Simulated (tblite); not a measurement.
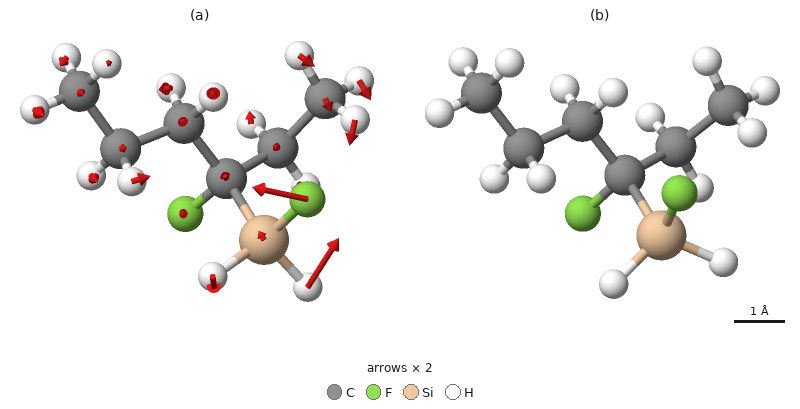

The structure of C₆H₁₄F₂Si before (left) and after (right) a relaxation, at one scale. The red arrows give the displacements, 2 times their true length.

A ball-and-stick model, seen at a tilt.

Theory: GFN2-xTB geometry optimisation, gas phase (tblite). 

**Summarise the run.**

The largest moves after the best rigid fit, 0.64 Å, are those of F and H atoms. Largest moves by element: H 0.64 Å, F 0.63 Å, C 0.15 Å, Si 0.11 Å. Near-neighbour distances that change, for instance: C–F 1.363 → 1.415 Å, C–C 1.566 → 1.529 Å, H–Si 1.486 → 1.455 Å, C–C 1.539 → 1.523 Å. Among the angles between lasting bonds that change: H–Si–H 109.3° → 114.5°, F–Si–H 108.3° → 105.1°, C–C–C 116.2° → 113.8°. Among other motions, groups turn about C–Si by about 20°. After 87 geometry steps the energy has fallen by 3.55 kcal/mol. The run took 0.78 s on 1 thread of Arm Neoverse V1, with other jobs on the host.
